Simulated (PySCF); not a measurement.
## A study: C3H7N, SMILES `CC1CN1`

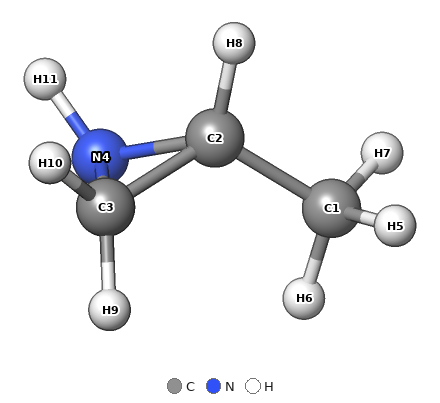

The molecule, with its atoms numbered as below. No frequency check shows the geometry to be a minimum.

Geometry (Å), atoms numbered from 1:

```
C1      -1.5304    0.0582   -0.1399
C2      -0.1626   -0.0844    0.4768
C3       0.9854    0.6918   -0.0416
N4       0.8496   -0.7175   -0.3372
H5      -2.0489    0.9149    0.2866
H6      -1.4340    0.1948   -1.2129
H7      -2.1230   -0.8354    0.0444
H8      -0.1752   -0.2976    1.5448
H9       0.8336    1.3430   -0.8918
H10      1.7544    1.0266    0.6462
H11      1.4915   -1.3169    0.1712
```

### 1. Excited states

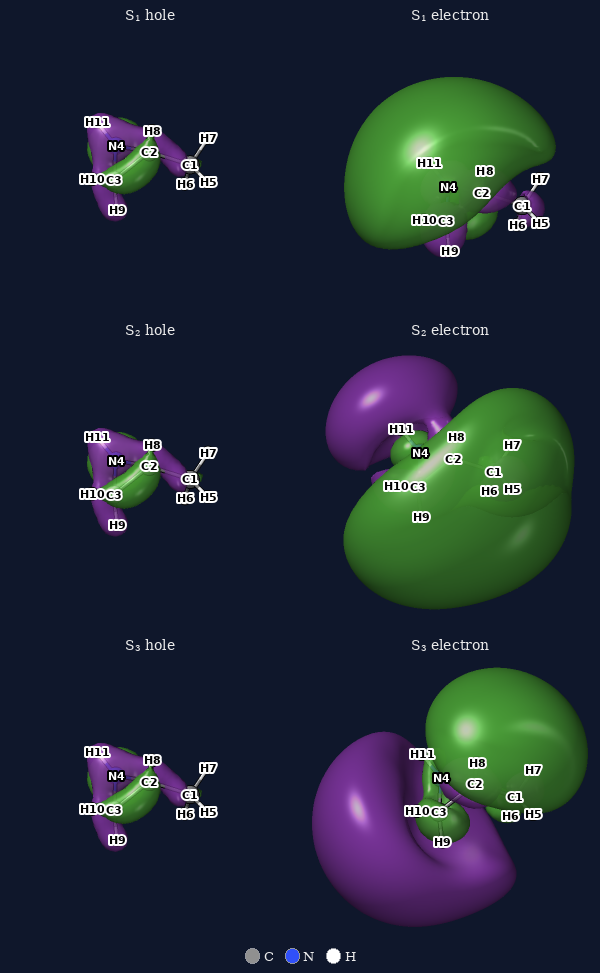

Leading natural transition orbitals (TDA singlet states).

Level of theory: B3LYP/6-311+G** (PySCF), at a geometry from GFN2-xTB.

> Describe these excited states.

By state:
- S₁: 5.83 eV (213 nm), f = 0.005, partly diffuse acceptor orbital; the leading pair carries 100 %; hole on N4 (57 %) and C2 and C3 (13 % each), electron on H11 (26 %), H8 (16 %) and H10 (14 %) (atom shares of so diffuse an orbital are rough); their centroids lie 1.7 Å apart.
- S₂: 6.50 eV (191 nm), f = 0.031, diffuse (Rydberg-like) orbital; the leading pair carries 100 %; hole on N4 (56 %) and C2 and C3 (13 % each), electron on C3 (17 %), H9 (13 %) and H5 (12 %) (atom shares of so diffuse an orbital are rough); their centroids lie 1.8 Å apart.
- S₃: 6.67 eV (186 nm), f = 0.017, diffuse (Rydberg-like) orbital; the leading pair carries 100 %; hole on N4 (57 %), C3 (13 %) and C2 (12 %), electron on C3 (22 %), H9 (18 %) and H8 (13 %) (atom shares of so diffuse an orbital are rough); their centroids lie 1.0 Å apart; S₄ lies within 0.1 eV of it.

### 2. Removing or adding an electron

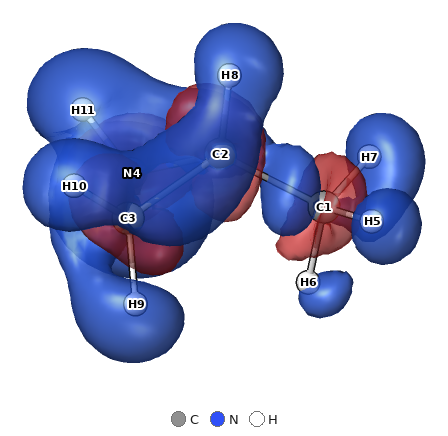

Fukui function f⁻ = ρ(N) − ρ(N−1) at fixed geometry, surfaces at ±0.02 e/Å³ (blue positive, red negative).

Method: PBE/def2-SVPD; geometry: GFN2-xTB; program: PySCF.

> Which atoms respond most to the removal of an electron?

f⁻ (Hirshfeld-condensed) is largest on N4 (0.29); the vertical ionisation energy is 9.25 eV (the stability of the cation's solution wasn't checked). Condensed values hint at sites of electrophilic attack but needn't mark the atom that reacts. Orbital relaxation makes it negative in places (0.21 e in all).

```csv
atom,f⁻,charge
C1,+0.05,−0.11
C2,+0.09,0.00
C3,+0.12,−0.05
N4,+0.29,−0.17
H5,+0.05,+0.04
H6,+0.03,+0.04
H7,+0.06,+0.04
H8,+0.07,+0.03
H9,+0.08,+0.04
H10,+0.07,+0.04
H11,+0.10,+0.10
```

### 3. Magnetic shielding

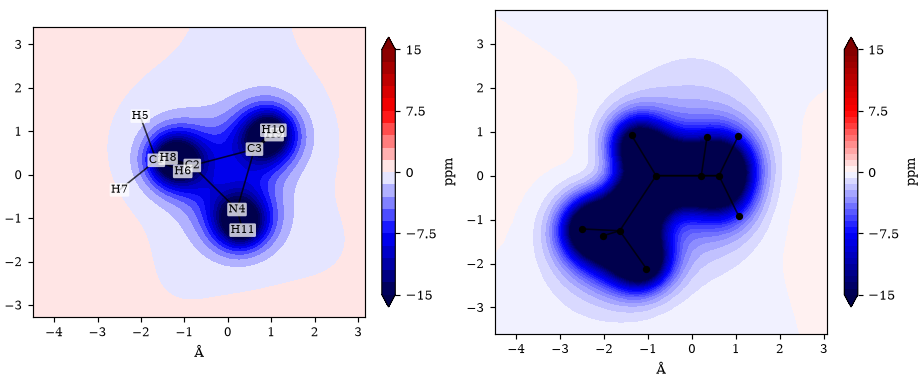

Isotropic NICS 1.0 Å above the plane of the 3-membered ring C2/C3/N4 (left) and isotropic NICS in a plane perpendicular to the same ring (right); GIAO shieldings; atoms are projected onto the map; negative values mean shielding.

PySCF calculation, HF/6-311+G**, gas phase; geometry: GFN2-xTB.

> What does the map say about the ring?

It is shielded above its centre; its σ bonds alone give such values, so they don't measure π aromaticity: NICS(0) = −46.4, NICS(1) = −8.2 and −7.5, NICS(1)zz = −24.8 and −23.0 (two faces) ppm.

> What absolute proton shieldings does the same calculation give?

From 30.7 ppm (H8) to 32.5 ppm (H11).

The PySCF runs shown took 48 s, 35 s and 14 s on 1 thread of AMD EPYC 9R45 96-Core Processor (Zen 5), with other jobs on the host.
